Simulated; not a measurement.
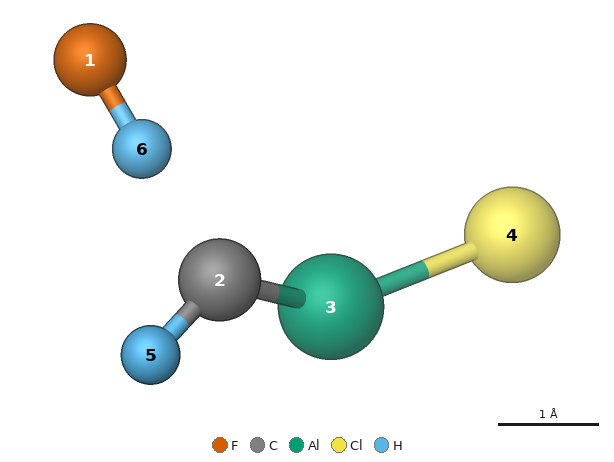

Orthographic view. Atoms fade into the background with distance from the viewer. State: charge −1, singlet. The geometry was computed by an optimisation with PBE0-D4/def2-TZVPD. No frequency run is at hand to confirm it as a minimum.

List all interatomic distances (Å) as a matrix.

```tsv
atom	F1	C2	Al3	Cl4	H5	H6
F1	0.00					
C2	2.62	0.00				
Al3	3.55	1.79	0.00			
Cl4	4.90	3.76	2.17	0.00		
H5	3.17	1.10	2.58	4.68	0.00	
H6	1.04	1.58	2.65	4.26	2.22	0.00
```

The PBE0-D4/def2-TZVPD run behind this (6 atoms in its input) took 61 s of wall time on 2 threads of Intel Xeon Platinum 8375C. The host was shared, so the time is rough. The program was a development build.
